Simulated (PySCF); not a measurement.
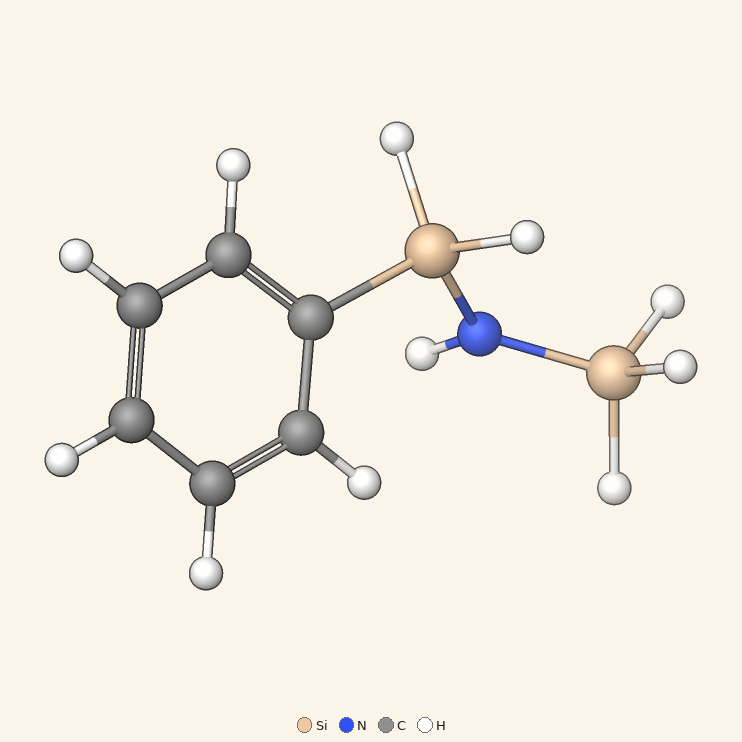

A ball-and-stick model of a molecule. Double and triple bonds are drawn as two and three sticks.

Describe the molecule.

The molecule is C6H11NSi2. Its SMILES string is `[SiH3]N[SiH2]c1ccccc1`. Independent rings (smallest set): 1 of 6 members, 1 of them aromatic. Among its groups: Si–H bond, Si–N bond. This geometry has C1 symmetry. Coordination: 2 Si tetrahedral; 1 N trigonal planar; 6 C trigonal planar.

More results for the same structure follow; atom numbers are the same in all pictures, views and colours differ. The geometry was computed by an optimisation with PBE0-D3(BJ)/def2-SVP. No frequency run is at hand to confirm it as a minimum.

Shape

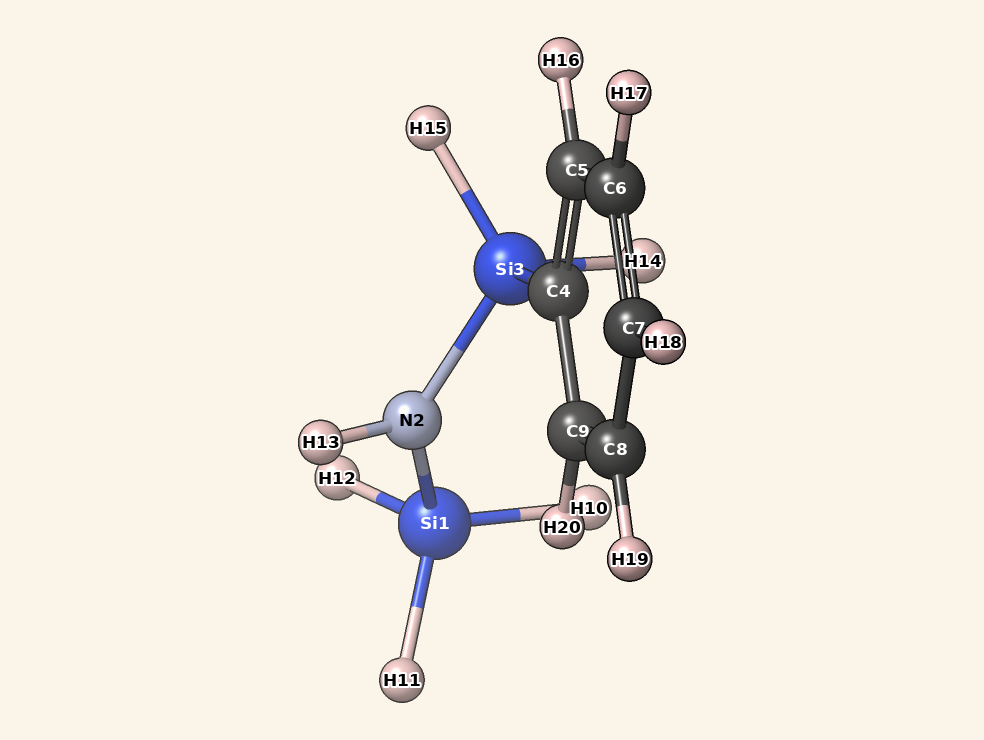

Si3 lies behind C4. The molecule seen a little off the C4–Si3 bond, C4 in front. Distant atoms are faded towards the background colour. No frequency run is at hand to confirm it as a minimum.

What is the torsion angle C5–C4–Si3–N2? The sign is positive where the front bond must turn clockwise to cover the back bond.

−151°, antiperiplanar (anti).

Bond orders

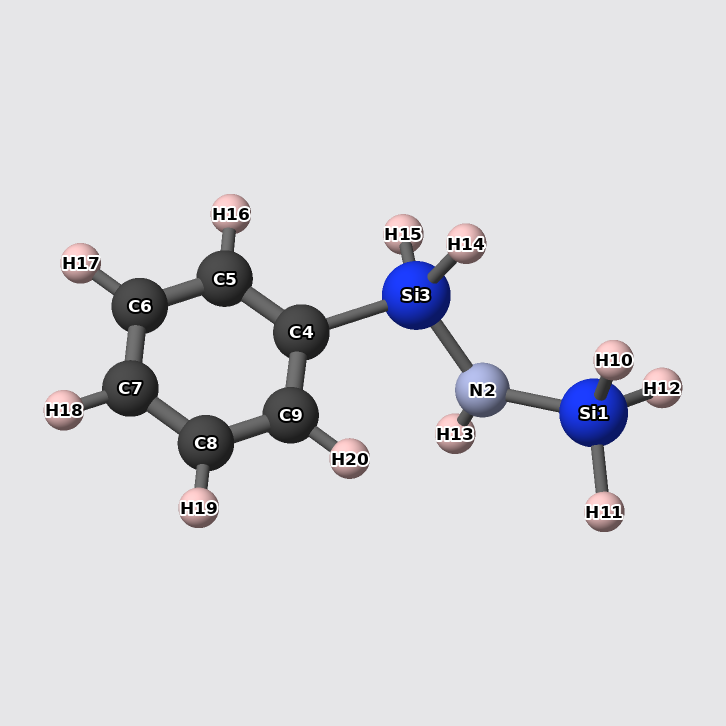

The thickness of each stick grows with its Mayer bond order. No frequency run is at hand to confirm it as a minimum. Method: PBE0/pcSseg-1 in acetone (IEF-PCM) (PySCF 2.14.0).

Which bond between heavy atoms has the lowest Mayer bond order?

Si3–C4, 0.86, at 1.876 Å.

List the Mayer bond orders of Si1–N2, N2–Si3, Si3–C4, C4–C5, C4–C9, C5–C6, C6–C7, C7–C8, C8–C9 (bonds between heavy atoms, one of each equivalent set).

```csv
bond,Mayer order,length (Å)
Si1–N2,0.96,1.741
N2–Si3,0.95,1.742
Si3–C4,0.86,1.876
C4–C5,1.41,1.403
C4–C9,1.40,1.403
C5–C6,1.44,1.394
C6–C7,1.42,1.395
C7–C8,1.42,1.395
C8–C9,1.44,1.394
```

Dipole moment

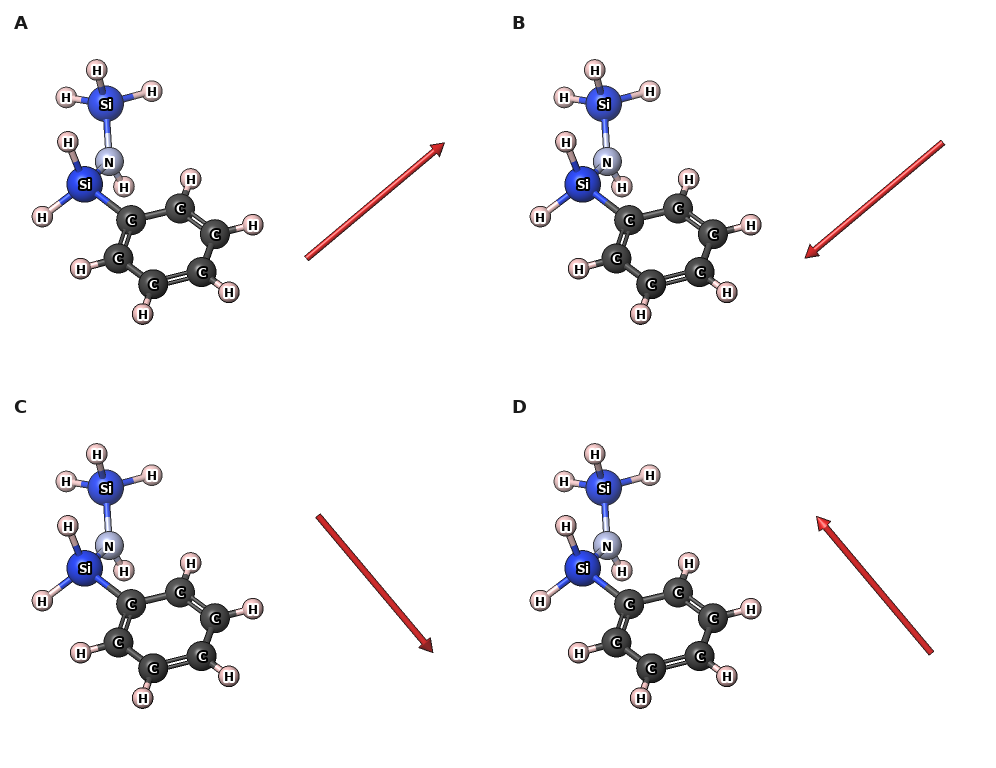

The same molecule four times, each with an arrow. No frequency run is at hand to confirm it as a minimum. Properties computed with PBE0/pcSseg-1 in dimethylsulfoxide (IEF-PCM) (PySCF 2.14.0).

Which arrow points along the dipole moment, from the negative to the positive end?

C. The dipole moment is 1.67 D.

Ring current

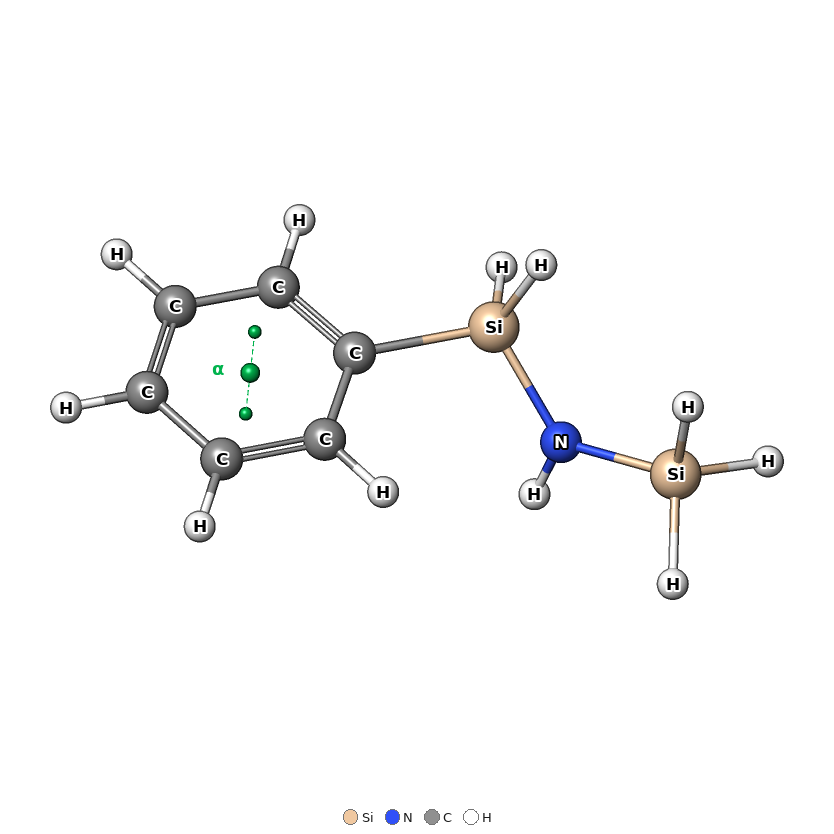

The small points mark where nucleus-independent chemical shifts (NICS) were computed: at the centre of each lettered ring and 1 Å above and below it. No frequency run is at hand to confirm it as a minimum. Method: GIAO PBE0/pcSseg-1 NMR shielding, non-relativistic, IEF-PCM acetone (PySCF 2.14.0).

Give NICS(0), NICS(1) and the out-of-plane component NICS(1)zz for each ring (means of the two sides).

```csv
ring,members,NICS(0),NICS(1),NICS(1)zz
α,C6,−7.7,−11.4,−28.6
```

Values in ppm.

What do the values say about the ring currents?

Ring α: diatropic, as in an aromatic ring. NICS is one index among several.

NMR shielding

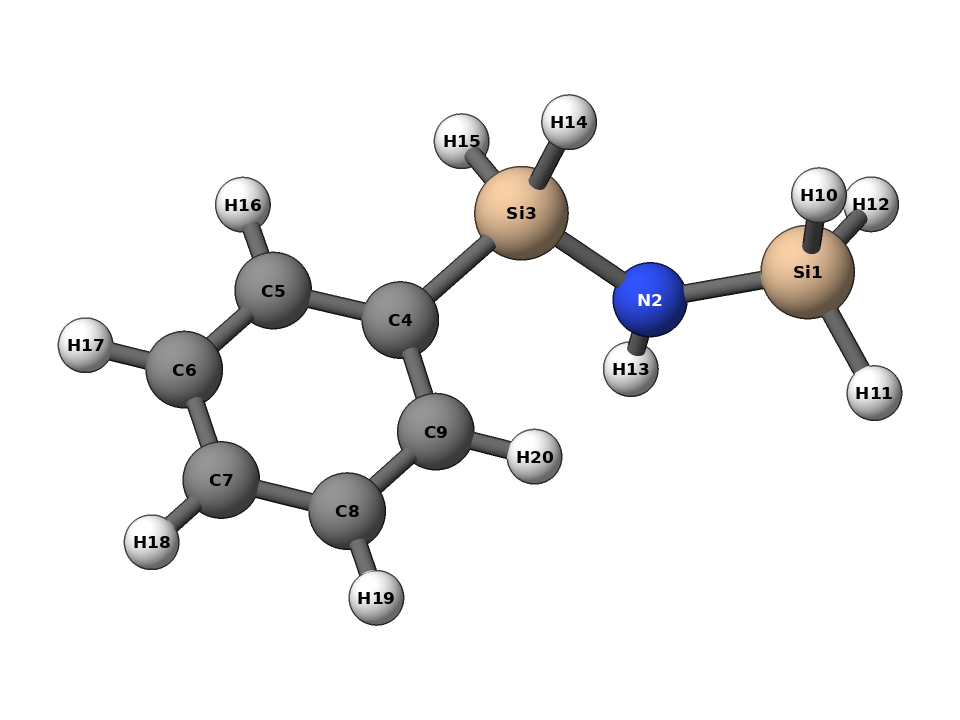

No frequency run is at hand to confirm it as a minimum. Properties computed with GIAO PBE0/pcSseg-1 NMR shielding, non-relativistic, IEF-PCM dimethylsulfoxide (PySCF 2.14.0). Principal shieldings σ11 ≤ σ22 ≤ σ33, span Ω = σ33 − σ11, skew κ = 3(σiso − σ22)/Ω.

Give the shielding tensors of the N atoms.

```tsv
atom	σ11	σ22	σ33	σiso	Ω	κ
N2	235.4	252.8	292.9	260.3	57.5	0.39
```

Shieldings and span in ppm.

Wall times with 20 atoms in the input: PBE0/pcSseg-1 NMR shielding (2 runs), 47 to 49 s each; PBE0-D3(BJ)/def2-SVP geometry optimisation, 5.6 min. They ran on one thread of Arm Neoverse V1. Each time covers all that its run computed. The hosts were shared with other jobs.
